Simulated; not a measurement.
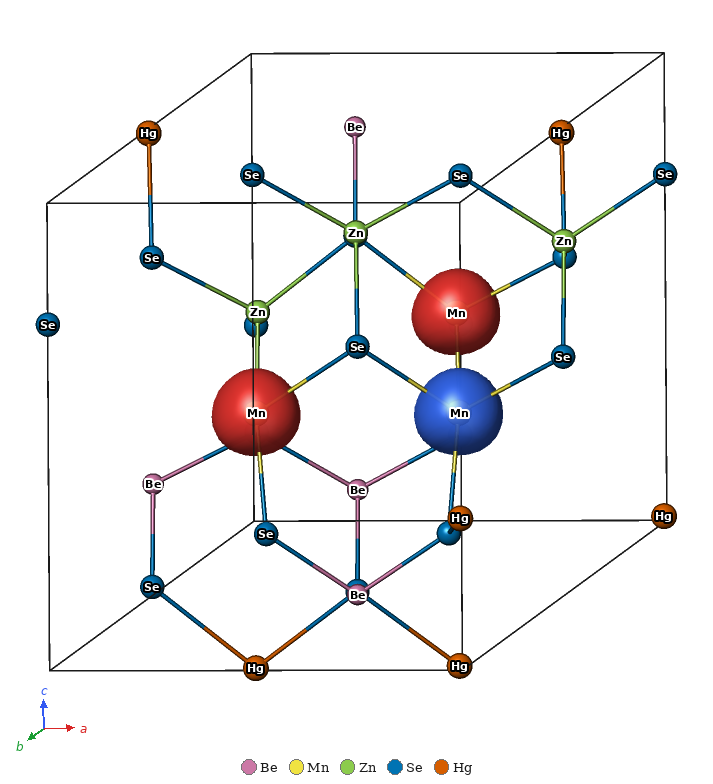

MnBeZnHgSe4. Isosurfaces of the magnetisation density (up minus down) at +0.3 (red) and −0.3 e/Å³ (blue), seen at an oblique angle. Sticks mark near contacts.

Space group P1; a generated structure, not necessarily the stable one; spin-polarised.

These are results of DFT PBE, scalar-relativistic, plane waves, PAW, not measurements.

The density is the valence pseudo-density of a PAW calculation; it isn't the true density close to the nuclei.

```xyz
24
Lattice="-5.7175 -5.6958 -0.0148 5.7058 -0.0036 -5.8302 5.7056 -5.6685 5.8263" Properties=species:S:1:pos:R:3 pbc="T T T"
Be    2.8143   -5.6515   -2.8997
Be    5.7754   -2.9568   -2.8646
Be    0.0266   -2.8663   -2.9188
Mn    2.8086   -8.3928   -0.0349
Mn    2.8501   -2.9014    0.0122
Mn    0.0769   -5.7297   -0.0157
Zn    5.6032   -5.6975   -0.0448
Zn   -0.1716   -8.4161    2.8466
Zn    2.8857   -5.7161    2.9125
Se    4.5075   -1.6581   -4.1191
Se    1.4338   -4.2589   -4.0308
Se    4.2610   -4.3131   -1.6237
Se    1.4261   -7.1101   -1.6841
Se    6.9295   -4.1047    1.3245
Se    4.3955   -7.2036    1.5655
Se   -1.1724   -4.1993   -1.5872
Se    1.3403   -1.6618   -1.5761
Se   -1.6354   -6.9187    1.4733
Se    1.3738   -4.2431    1.5805
Se    1.3266   -7.0620    4.2925
Se    4.1915   -9.8825   -1.5150
Hg   -2.8271   -2.8765    0.0199
Hg    0.0687   -5.7044   -5.7839
Hg    2.7872  -11.2997    2.8349
```

> Where is the spin, and how is it ordered?

The largest spin moments sit on Mn: +4.1 μB (×2) and −4.1 μB in one cell of 24 atoms: ferrimagnetic (opposed moments on unlike sites) in this solution. The cell of the calculation (24 atoms) carries 5.0 μB of net spin moment.

Run time: the PBE single point behind this (24 atoms in its input) took 10 min (wall time) on 4 threads of Intel Xeon Platinum 8488C (Sapphire Rapids), with a peak memory of 7.5 GiB. The command was `dft run input.yaml --threads 4 --pin off --max-ram 9216MiB --backend cpu --events-out ev --progress --plain --runs-dir out`. The host was shared with other jobs. The program was a development build.
